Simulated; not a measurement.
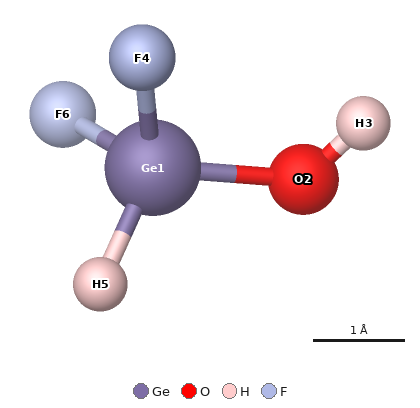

**Figure 1.** The starting structure (ball-and-stick view, seen at a tilt; atoms are numbered from 1 in the order of the input). Sticks mark near contacts. Bond lengths as drawn: F–Ge 1.69 to 1.70 Å, Ge–H 1.50 Å, Ge–O 1.74 Å and H–O 0.93 Å.

# Molecular dynamics, with input and output: GeH$_{2}$OF$_{2}$ (part 1 of 3)

- system: GeH$_{2}$OF$_{2}$
- method: RHF/def2-SVPD

It belongs to a series of runs on one base structure; here: dynamics from the last frame of an earlier run. Figures and captions count atoms from 1; the log counts them from 0 in places.

**Input file**
```yaml
crystal:
  periodic: [false, false, false]
  atoms:
    - { symbol: Ge, position_ang: [-0.160969, 0.092114, -0.011037] }
    - { symbol: O, position_ang: [-0.47854, 0.196946, 1.696689] }
    - { symbol: H, position_ang: [0.118366, -0.048719, 2.359975] }
    - { symbol: F, position_ang: [1.506137, -0.173248, -0.248971] }
    - { symbol: H, position_ang: [-0.608435, 1.294067, -0.787572] }
    - { symbol: F, position_ang: [-0.859428, -1.281042, -0.695533] }
basis:
  gaussian: { orbitals: def2-SVPD }
hamiltonian:
  xc: hf
md:
  timestep: 0.5
  n_steps: 250
  ensemble: nvt_langevin
  temperature: 1000.0
  initial_velocities: maxwell_boltzmann
  seed: 864164
  friction: 0.005
  temperature_schedule:
    - { n_steps: 62, end_temperature: 1000.0 }
    - { n_steps: 188, end_temperature: 2000.0 }
```

Launch command:
```bash
dft run input.yaml --threads 2 --pin off --max-ram 3072MiB --backend cpu --events-out ev --progress --plain --runs-dir out
```

**The program's output**
```
Engine: dft, aarch64-unknown-linux-gnu
Functional definition: HF
  exchange = exact_x
  correlation = 0
1234 factors; integrals over basis functions are off by at most 4.1e-4 eV
mean field evaluation 1: about -63940.3670 eV, gradient 4.8e1 eV
mean field evaluation 2: about -63940.4029 eV, gradient 4.8e1 eV
mean field evaluation 4: about -63944.3218 eV, gradient 2.5e0 eV
mean field evaluation 8: about -63944.3467 eV, gradient 1.3e-4 eV
mean field -63944.34671772 eV, -2349.9113988414 hartree, gradient 1.4e-5 eV, S^2 0.000000; 0 other end points of the search recorded, 0 dependent functions left out
the calculation of the forces begins
reference -63944.34671772 eV, -2349.9113988414 hartree; 30, 30 occupied and 93, 93 virtual orbitals, 1234 factors
md step     0: t =     0.00 fs  T =   833.3 K (target 1000.0 K)  F+E_penalty+E_count = -63944.34671772 eV  E_kin = 0.646300 eV  (33 SCF iters)
these checks for a lower state are left out or cut short: starts, cluster_reference, orbital_swaps, neighbouring_geometries, increment
1234 factors; integrals over basis functions are off by at most 4.0e-4 eV
mean field evaluation 16: about -63944.3418 eV, gradient 3.4e-3 eV
mean field -63944.34176510 eV, -2349.9112168359 hartree, gradient 3.5e-5 eV, S^2 0.000000; 0 other end points of the search recorded, 0 dependent functions left out
the calculation of the forces begins
reference -63944.34176510 eV, -2349.9112168359 hartree; 30, 30 occupied and 93, 93 virtual orbitals, 1234 factors
md step     1: t =     0.50 fs  T =   843.4 K (target 1000.0 K)  F+E_penalty+E_count = -63944.34176510 eV  E_kin = 0.654099 eV  (33 SCF iters)
[... from here on the SCF iterations and repeated set-up lines of each step are left out, up to the last step ...]
md step     2: t =     1.00 fs  T =   808.6 K (target 1000.0 K)  F+E_penalty+E_count = -63944.33823423 eV  E_kin = 0.627117 eV  (34 SCF iters)
md step     3: t =     1.50 fs  T =   796.2 K (target 1000.0 K)  F+E_penalty+E_count = -63944.34600667 eV  E_kin = 0.617512 eV  (33 SCF iters)
md step     4: t =     2.00 fs  T =   852.2 K (target 1000.0 K)  F+E_penalty+E_count = -63944.36078136 eV  E_kin = 0.660956 eV  (33 SCF iters)
md step     5: t =     2.50 fs  T =   923.5 K (target 1000.0 K)  F+E_penalty+E_count = -63944.37336526 eV  E_kin = 0.716205 eV  (33 SCF iters)
md step     6: t =     3.00 fs  T =   940.1 K (target 1000.0 K)  F+E_penalty+E_count = -63944.37722754 eV  E_kin = 0.729130 eV  (33 SCF iters)
md step     7: t =     3.50 fs  T =   945.1 K (target 1000.0 K)  F+E_penalty+E_count = -63944.36952943 eV  E_kin = 0.732948 eV  (33 SCF iters)
md step     8: t =     4.00 fs  T =   927.2 K (target 1000.0 K)  F+E_penalty+E_count = -63944.35379044 eV  E_kin = 0.719122 eV  (33 SCF iters)
md step     9: t =     4.50 fs  T =   914.2 K (target 1000.0 K)  F+E_penalty+E_count = -63944.33543705 eV  E_kin = 0.709051 eV  (33 SCF iters)
md step    10: t =     5.00 fs  T =   890.9 K (target 1000.0 K)  F+E_penalty+E_count = -63944.32145461 eV  E_kin = 0.690932 eV  (33 SCF iters)
md step    11: t =     5.50 fs  T =   877.8 K (target 1000.0 K)  F+E_penalty+E_count = -63944.31520075 eV  E_kin = 0.680813 eV  (34 SCF iters)
md step    12: t =     6.00 fs  T =   916.7 K (target 1000.0 K)  F+E_penalty+E_count = -63944.31576322 eV  E_kin = 0.710984 eV  (35 SCF iters)
md step    13: t =     6.50 fs  T =   888.8 K (target 1000.0 K)  F+E_penalty+E_count = -63944.31784989 eV  E_kin = 0.689310 eV  (34 SCF iters)
md step    14: t =     7.00 fs  T =   882.6 K (target 1000.0 K)  F+E_penalty+E_count = -63944.31244701 eV  E_kin = 0.684471 eV  (34 SCF iters)
md step    15: t =     7.50 fs  T =   873.5 K (target 1000.0 K)  F+E_penalty+E_count = -63944.29761735 eV  E_kin = 0.677448 eV  (34 SCF iters)
md step    16: t =     8.00 fs  T =   814.6 K (target 1000.0 K)  F+E_penalty+E_count = -63944.27659412 eV  E_kin = 0.631733 eV  (34 SCF iters)
md step    17: t =     8.50 fs  T =   780.1 K (target 1000.0 K)  F+E_penalty+E_count = -63944.25407504 eV  E_kin = 0.605025 eV  (35 SCF iters)
md step    18: t =     9.00 fs  T =   745.0 K (target 1000.0 K)  F+E_penalty+E_count = -63944.23461341 eV  E_kin = 0.577779 eV  (35 SCF iters)
md step    19: t =     9.50 fs  T =   773.9 K (target 1000.0 K)  F+E_penalty+E_count = -63944.22391843 eV  E_kin = 0.600235 eV  (34 SCF iters)
md step    20: t =    10.00 fs  T =   732.9 K (target 1000.0 K)  F+E_penalty+E_count = -63944.21863517 eV  E_kin = 0.568409 eV  (35 SCF iters)
md step    21: t =    10.50 fs  T =   738.6 K (target 1000.0 K)  F+E_penalty+E_count = -63944.21241446 eV  E_kin = 0.572862 eV  (34 SCF iters)
md step    22: t =    11.00 fs  T =   713.0 K (target 1000.0 K)  F+E_penalty+E_count = -63944.20080687 eV  E_kin = 0.552967 eV  (34 SCF iters)
md step    23: t =    11.50 fs  T =   753.9 K (target 1000.0 K)  F+E_penalty+E_count = -63944.18320970 eV  E_kin = 0.584659 eV  (34 SCF iters)
md step    24: t =    12.00 fs  T =   682.0 K (target 1000.0 K)  F+E_penalty+E_count = -63944.16503224 eV  E_kin = 0.528954 eV  (35 SCF iters)
md step    25: t =    12.50 fs  T =   708.7 K (target 1000.0 K)  F+E_penalty+E_count = -63944.14980471 eV  E_kin = 0.549627 eV  (35 SCF iters)
md step    26: t =    13.00 fs  T =   697.1 K (target 1000.0 K)  F+E_penalty+E_count = -63944.14088043 eV  E_kin = 0.540608 eV  (35 SCF iters)
md step    27: t =    13.50 fs  T =   707.3 K (target 1000.0 K)  F+E_penalty+E_count = -63944.13760978 eV  E_kin = 0.548580 eV  (35 SCF iters)
md step    28: t =    14.00 fs  T =   695.8 K (target 1000.0 K)  F+E_penalty+E_count = -63944.13676741 eV  E_kin = 0.539628 eV  (35 SCF iters)
md step    29: t =    14.50 fs  T =   705.1 K (target 1000.0 K)  F+E_penalty+E_count = -63944.13696927 eV  E_kin = 0.546818 eV  (35 SCF iters)
md step    30: t =    15.00 fs  T =   719.7 K (target 1000.0 K)  F+E_penalty+E_count = -63944.13576027 eV  E_kin = 0.558148 eV  (35 SCF iters)
md step    31: t =    15.50 fs  T =   688.5 K (target 1000.0 K)  F+E_penalty+E_count = -63944.13053114 eV  E_kin = 0.533939 eV  (35 SCF iters)
md step    32: t =    16.00 fs  T =   676.2 K (target 1000.0 K)  F+E_penalty+E_count = -63944.12068725 eV  E_kin = 0.524460 eV  (35 SCF iters)
md step    33: t =    16.50 fs  T =   620.2 K (target 1000.0 K)  F+E_penalty+E_count = -63944.10874744 eV  E_kin = 0.480997 eV  (35 SCF iters)
md step    34: t =    17.00 fs  T =   584.7 K (target 1000.0 K)  F+E_penalty+E_count = -63944.09987853 eV  E_kin = 0.453439 eV  (35 SCF iters)
md step    35: t =    17.50 fs  T =   582.9 K (target 1000.0 K)  F+E_penalty+E_count = -63944.09757899 eV  E_kin = 0.452036 eV  (35 SCF iters)
md step    36: t =    18.00 fs  T =   549.5 K (target 1000.0 K)  F+E_penalty+E_count = -63944.10002482 eV  E_kin = 0.426159 eV  (35 SCF iters)
md step    37: t =    18.50 fs  T =   571.5 K (target 1000.0 K)  F+E_penalty+E_count = -63944.10248986 eV  E_kin = 0.443262 eV  (34 SCF iters)
md step    38: t =    19.00 fs  T =   564.7 K (target 1000.0 K)  F+E_penalty+E_count = -63944.09932556 eV  E_kin = 0.437984 eV  (34 SCF iters)
md step    39: t =    19.50 fs  T =   554.7 K (target 1000.0 K)  F+E_penalty+E_count = -63944.09126901 eV  E_kin = 0.430205 eV  (55 SCF iters)
md step    40: t =    20.00 fs  T =   539.2 K (target 1000.0 K)  F+E_penalty+E_count = -63944.07981074 eV  E_kin = 0.418144 eV  (35 SCF iters)
md step    41: t =    20.50 fs  T =   535.5 K (target 1000.0 K)  F+E_penalty+E_count = -63944.06681150 eV  E_kin = 0.415294 eV  (35 SCF iters)
md step    42: t =    21.00 fs  T =   500.9 K (target 1000.0 K)  F+E_penalty+E_count = -63944.05530082 eV  E_kin = 0.388501 eV  (35 SCF iters)
md step    43: t =    21.50 fs  T =   513.4 K (target 1000.0 K)  F+E_penalty+E_count = -63944.04745260 eV  E_kin = 0.398183 eV  (35 SCF iters)
md step    44: t =    22.00 fs  T =   504.1 K (target 1000.0 K)  F+E_penalty+E_count = -63944.04110474 eV  E_kin = 0.390941 eV  (35 SCF iters)
md step    45: t =    22.50 fs  T =   474.9 K (target 1000.0 K)  F+E_penalty+E_count = -63944.03437743 eV  E_kin = 0.368348 eV  (35 SCF iters)
md step    46: t =    23.00 fs  T =   450.4 K (target 1000.0 K)  F+E_penalty+E_count = -63944.02711340 eV  E_kin = 0.349301 eV  (34 SCF iters)
md step    47: t =    23.50 fs  T =   421.2 K (target 1000.0 K)  F+E_penalty+E_count = -63944.01782693 eV  E_kin = 0.326643 eV  (34 SCF iters)
md step    48: t =    24.00 fs  T =   399.8 K (target 1000.0 K)  F+E_penalty+E_count = -63944.00674880 eV  E_kin = 0.310069 eV  (35 SCF iters)
md step    49: t =    24.50 fs  T =   410.0 K (target 1000.0 K)  F+E_penalty+E_count = -63943.99526640 eV  E_kin = 0.317985 eV  (35 SCF iters)
md step    50: t =    25.00 fs  T =   374.4 K (target 1000.0 K)  F+E_penalty+E_count = -63943.98619768 eV  E_kin = 0.290403 eV  (35 SCF iters)
md step    51: t =    25.50 fs  T =   402.8 K (target 1000.0 K)  F+E_penalty+E_count = -63943.98350153 eV  E_kin = 0.312405 eV  (35 SCF iters)
md step    52: t =    26.00 fs  T =   420.6 K (target 1000.0 K)  F+E_penalty+E_count = -63943.98562406 eV  E_kin = 0.326233 eV  (35 SCF iters)
md step    53: t =    26.50 fs  T =   408.9 K (target 1000.0 K)  F+E_penalty+E_count = -63943.98799294 eV  E_kin = 0.317119 eV  (35 SCF iters)
md step    54: t =    27.00 fs  T =   407.9 K (target 1000.0 K)  F+E_penalty+E_count = -63943.98992434 eV  E_kin = 0.316363 eV  (35 SCF iters)
md step    55: t =    27.50 fs  T =   400.8 K (target 1000.0 K)  F+E_penalty+E_count = -63943.99082117 eV  E_kin = 0.310812 eV  (34 SCF iters)
md step    56: t =    28.00 fs  T =   390.7 K (target 1000.0 K)  F+E_penalty+E_count = -63943.99073071 eV  E_kin = 0.303038 eV  (34 SCF iters)
md step    57: t =    28.50 fs  T =   354.4 K (target 1000.0 K)  F+E_penalty+E_count = -63943.99117468 eV  E_kin = 0.274839 eV  (35 SCF iters)
md step    58: t =    29.00 fs  T =   350.6 K (target 1000.0 K)  F+E_penalty+E_count = -63943.99575841 eV  E_kin = 0.271883 eV  (35 SCF iters)
md step    59: t =    29.50 fs  T =   366.2 K (target 1000.0 K)  F+E_penalty+E_count = -63944.00489877 eV  E_kin = 0.283986 eV  (35 SCF iters)
md step    60: t =    30.00 fs  T =   383.8 K (target 1000.0 K)  F+E_penalty+E_count = -63944.01565154 eV  E_kin = 0.297696 eV  (35 SCF iters)
md step    61: t =    30.50 fs  T =   417.1 K (target 1000.0 K)  F+E_penalty+E_count = -63944.02745194 eV  E_kin = 0.323452 eV  (35 SCF iters)
md step    62: t =    31.00 fs  T =   458.9 K (target 1000.0 K)  F+E_penalty+E_count = -63944.03925676 eV  E_kin = 0.355912 eV  (35 SCF iters)
md step    63: t =    31.50 fs  T =   479.3 K (target 1002.7 K)  F+E_penalty+E_count = -63944.05076331 eV  E_kin = 0.371742 eV  (34 SCF iters)
md step    64: t =    32.00 fs  T =   444.4 K (target 1008.0 K)  F+E_penalty+E_count = -63944.06036644 eV  E_kin = 0.344630 eV  (34 SCF iters)
md step    65: t =    32.50 fs  T =   466.1 K (target 1013.3 K)  F+E_penalty+E_count = -63944.06761511 eV  E_kin = 0.361517 eV  (35 SCF iters)
md step    66: t =    33.00 fs  T =   474.6 K (target 1018.6 K)  F+E_penalty+E_count = -63944.07391658 eV  E_kin = 0.368099 eV  (34 SCF iters)
md step    67: t =    33.50 fs  T =   471.4 K (target 1023.9 K)  F+E_penalty+E_count = -63944.07999728 eV  E_kin = 0.365612 eV  (34 SCF iters)
md step    68: t =    34.00 fs  T =   515.6 K (target 1029.3 K)  F+E_penalty+E_count = -63944.08653309 eV  E_kin = 0.399854 eV  (34 SCF iters)
md step    69: t =    34.50 fs  T =   554.9 K (target 1034.6 K)  F+E_penalty+E_count = -63944.09393518 eV  E_kin = 0.430326 eV  (34 SCF iters)
md step    70: t =    35.00 fs  T =   548.3 K (target 1039.9 K)  F+E_penalty+E_count = -63944.10021045 eV  E_kin = 0.425225 eV  (34 SCF iters)
md step    71: t =    35.50 fs  T =   514.2 K (target 1045.2 K)  F+E_penalty+E_count = -63944.10407435 eV  E_kin = 0.398771 eV  (55 SCF iters)
md step    72: t =    36.00 fs  T =   548.8 K (target 1050.5 K)  F+E_penalty+E_count = -63944.10484102 eV  E_kin = 0.425625 eV  (34 SCF iters)
md step    73: t =    36.50 fs  T =   562.9 K (target 1055.9 K)  F+E_penalty+E_count = -63944.10199530 eV  E_kin = 0.436592 eV  (34 SCF iters)
md step    74: t =    37.00 fs  T =   554.4 K (target 1061.2 K)  F+E_penalty+E_count = -63944.09597808 eV  E_kin = 0.429991 eV  (34 SCF iters)
md step    75: t =    37.50 fs  T =   589.4 K (target 1066.5 K)  F+E_penalty+E_count = -63944.08886181 eV  E_kin = 0.457103 eV  (34 SCF iters)
md step    76: t =    38.00 fs  T =   615.4 K (target 1071.8 K)  F+E_penalty+E_count = -63944.08142989 eV  E_kin = 0.477271 eV  (33 SCF iters)
md step    77: t =    38.50 fs  T =   634.4 K (target 1077.1 K)  F+E_penalty+E_count = -63944.07310763 eV  E_kin = 0.492040 eV  (33 SCF iters)
md step    78: t =    39.00 fs  T =   646.6 K (target 1082.4 K)  F+E_penalty+E_count = -63944.06372240 eV  E_kin = 0.501450 eV  (32 SCF iters)
md step    79: t =    39.50 fs  T =   577.6 K (target 1087.8 K)  F+E_penalty+E_count = -63944.05322974 eV  E_kin = 0.447999 eV  (33 SCF iters)
md step    80: t =    40.00 fs  T =   535.5 K (target 1093.1 K)  F+E_penalty+E_count = -63944.04278071 eV  E_kin = 0.415348 eV  (34 SCF iters)
md step    81: t =    40.50 fs  T =   576.3 K (target 1098.4 K)  F+E_penalty+E_count = -63944.03251540 eV  E_kin = 0.446937 eV  (34 SCF iters)
md step    82: t =    41.00 fs  T =   539.7 K (target 1103.7 K)  F+E_penalty+E_count = -63944.02192019 eV  E_kin = 0.418544 eV  (34 SCF iters)
md step    83: t =    41.50 fs  T =   541.6 K (target 1109.0 K)  F+E_penalty+E_count = -63944.01242083 eV  E_kin = 0.420040 eV  (34 SCF iters)
md step    84: t =    42.00 fs  T =   508.0 K (target 1114.4 K)  F+E_penalty+E_count = -63944.00812490 eV  E_kin = 0.393952 eV  (34 SCF iters)
md step    85: t =    42.50 fs  T =   530.6 K (target 1119.7 K)  F+E_penalty+E_count = -63944.01064943 eV  E_kin = 0.411475 eV  (34 SCF iters)
md step    86: t =    43.00 fs  T =   519.0 K (target 1125.0 K)  F+E_penalty+E_count = -63944.01886897 eV  E_kin = 0.402522 eV  (34 SCF iters)
md step    87: t =    43.50 fs  T =   560.5 K (target 1130.3 K)  F+E_penalty+E_count = -63944.03018432 eV  E_kin = 0.434677 eV  (34 SCF iters)
md step    88: t =    44.00 fs  T =   568.4 K (target 1135.6 K)  F+E_penalty+E_count = -63944.04366759 eV  E_kin = 0.440793 eV  (33 SCF iters)
md step    89: t =    44.50 fs  T =   623.6 K (target 1141.0 K)  F+E_penalty+E_count = -63944.06186259 eV  E_kin = 0.483678 eV  (33 SCF iters)
md step    90: t =    45.00 fs  T =   656.4 K (target 1146.3 K)  F+E_penalty+E_count = -63944.08391322 eV  E_kin = 0.509044 eV  (33 SCF iters)
md step    91: t =    45.50 fs  T =   677.7 K (target 1151.6 K)  F+E_penalty+E_count = -63944.10712540 eV  E_kin = 0.525585 eV  (33 SCF iters)
md step    92: t =    46.00 fs  T =   696.5 K (target 1156.9 K)  F+E_penalty+E_count = -63944.13064922 eV  E_kin = 0.540195 eV  (33 SCF iters)
md step    93: t =    46.50 fs  T =   775.8 K (target 1162.2 K)  F+E_penalty+E_count = -63944.15413282 eV  E_kin = 0.601691 eV  (33 SCF iters)
md step    94: t =    47.00 fs  T =   795.1 K (target 1167.6 K)  F+E_penalty+E_count = -63944.17564502 eV  E_kin = 0.616609 eV  (33 SCF iters)
md step    95: t =    47.50 fs  T =   819.0 K (target 1172.9 K)  F+E_penalty+E_count = -63944.19450504 eV  E_kin = 0.635165 eV  (33 SCF iters)
md step    96: t =    48.00 fs  T =   876.0 K (target 1178.2 K)  F+E_penalty+E_count = -63944.21167885 eV  E_kin = 0.679409 eV  (33 SCF iters)
md step    97: t =    48.50 fs  T =   867.7 K (target 1183.5 K)  F+E_penalty+E_count = -63944.22596771 eV  E_kin = 0.672952 eV  (33 SCF iters)
md step    98: t =    49.00 fs  T =   919.9 K (target 1188.8 K)  F+E_penalty+E_count = -63944.23701426 eV  E_kin = 0.713440 eV  (33 SCF iters)
md step    99: t =    49.50 fs  T =   927.2 K (target 1194.1 K)  F+E_penalty+E_count = -63944.24487441 eV  E_kin = 0.719114 eV  (33 SCF iters)
md step   100: t =    50.00 fs  T =   948.6 K (target 1199.5 K)  F+E_penalty+E_count = -63944.24985839 eV  E_kin = 0.735668 eV  (33 SCF iters)
md step   101: t =    50.50 fs  T =   953.2 K (target 1204.8 K)  F+E_penalty+E_count = -63944.25258639 eV  E_kin = 0.739249 eV  (33 SCF iters)
md step   102: t =    51.00 fs  T =   962.1 K (target 1210.1 K)  F+E_penalty+E_count = -63944.25377021 eV  E_kin = 0.746172 eV  (32 SCF iters)
md step   103: t =    51.50 fs  T =   923.8 K (target 1215.4 K)  F+E_penalty+E_count = -63944.25331585 eV  E_kin = 0.716483 eV  (34 SCF iters)
md step   104: t =    52.00 fs  T =   921.0 K (target 1220.7 K)  F+E_penalty+E_count = -63944.25093651 eV  E_kin = 0.714312 eV  (34 SCF iters)
md step   105: t =    52.50 fs  T =   923.8 K (target 1226.1 K)  F+E_penalty+E_count = -63944.24874532 eV  E_kin = 0.716486 eV  (34 SCF iters)
md step   106: t =    53.00 fs  T =   897.6 K (target 1231.4 K)  F+E_penalty+E_count = -63944.24763817 eV  E_kin = 0.696181 eV  (34 SCF iters)
md step   107: t =    53.50 fs  T =   919.1 K (target 1236.7 K)  F+E_penalty+E_count = -63944.24526024 eV  E_kin = 0.712810 eV  (34 SCF iters)
md step   108: t =    54.00 fs  T =   931.3 K (target 1242.0 K)  F+E_penalty+E_count = -63944.24092800 eV  E_kin = 0.722284 eV  (34 SCF iters)
md step   109: t =    54.50 fs  T =   945.1 K (target 1247.3 K)  F+E_penalty+E_count = -63944.23572682 eV  E_kin = 0.732979 eV  (33 SCF iters)
md step   110: t =    55.00 fs  T =   931.8 K (target 1252.7 K)  F+E_penalty+E_count = -63944.22992987 eV  E_kin = 0.722640 eV  (33 SCF iters)
md step   111: t =    55.50 fs  T =   999.8 K (target 1258.0 K)  F+E_penalty+E_count = -63944.22439945 eV  E_kin = 0.775437 eV  (34 SCF iters)
md step   112: t =    56.00 fs  T =  1001.0 K (target 1263.3 K)  F+E_penalty+E_count = -63944.21969341 eV  E_kin = 0.776305 eV  (34 SCF iters)
md step   113: t =    56.50 fs  T =   976.6 K (target 1268.6 K)  F+E_penalty+E_count = -63944.21530212 eV  E_kin = 0.757378 eV  (34 SCF iters)
md step   114: t =    57.00 fs  T =  1007.9 K (target 1273.9 K)  F+E_penalty+E_count = -63944.21254545 eV  E_kin = 0.781673 eV  (34 SCF iters)
md step   115: t =    57.50 fs  T =   976.1 K (target 1279.3 K)  F+E_penalty+E_count = -63944.21232808 eV  E_kin = 0.756994 eV  (34 SCF iters)
md step   116: t =    58.00 fs  T =  1015.2 K (target 1284.6 K)  F+E_penalty+E_count = -63944.21400191 eV  E_kin = 0.787334 eV  (34 SCF iters)
md step   117: t =    58.50 fs  T =  1121.5 K (target 1289.9 K)  F+E_penalty+E_count = -63944.21592938 eV  E_kin = 0.869793 eV  (34 SCF iters)
md step   118: t =    59.00 fs  T =  1203.8 K (target 1295.2 K)  F+E_penalty+E_count = -63944.21760711 eV  E_kin = 0.933612 eV  (34 SCF iters)
md step   119: t =    59.50 fs  T =  1189.7 K (target 1300.5 K)  F+E_penalty+E_count = -63944.21986629 eV  E_kin = 0.922697 eV  (34 SCF iters)
md step   120: t =    60.00 fs  T =  1141.6 K (target 1305.9 K)  F+E_penalty+E_count = -63944.22266234 eV  E_kin = 0.885396 eV  (34 SCF iters)
md step   121: t =    60.50 fs  T =  1159.3 K (target 1311.2 K)  F+E_penalty+E_count = -63944.22698530 eV  E_kin = 0.899095 eV  (34 SCF iters)
md step   122: t =    61.00 fs  T =  1241.6 K (target 1316.5 K)  F+E_penalty+E_count = -63944.23308249 eV  E_kin = 0.962952 eV  (34 SCF iters)
md step   123: t =    61.50 fs  T =  1352.0 K (target 1321.8 K)  F+E_penalty+E_count = -63944.24137990 eV  E_kin = 1.048584 eV  (34 SCF iters)
md step   124: t =    62.00 fs  T =  1338.7 K (target 1327.1 K)  F+E_penalty+E_count = -63944.25083208 eV  E_kin = 1.038277 eV  (34 SCF iters)
md step   125: t =    62.50 fs  T =  1392.0 K (target 1332.4 K)  F+E_penalty+E_count = -63944.25858978 eV  E_kin = 1.079618 eV  (55 SCF iters)
md step   126: t =    63.00 fs  T =  1444.7 K (target 1337.8 K)  F+E_penalty+E_count = -63944.26425137 eV  E_kin = 1.120473 eV  (34 SCF iters)
md step   127: t =    63.50 fs  T =  1420.8 K (target 1343.1 K)  F+E_penalty+E_count = -63944.26685836 eV  E_kin = 1.101884 eV  (33 SCF iters)
md step   128: t =    64.00 fs  T =  1422.1 K (target 1348.4 K)  F+E_penalty+E_count = -63944.26343323 eV  E_kin = 1.102923 eV  (34 SCF iters)
```

Run time: the run behind this (6 atoms in its input) took 7.4 min of wall time on 2 threads of Arm Neoverse V1, with a peak memory of 0.28 GiB. The host was shared, and the program was a development build.
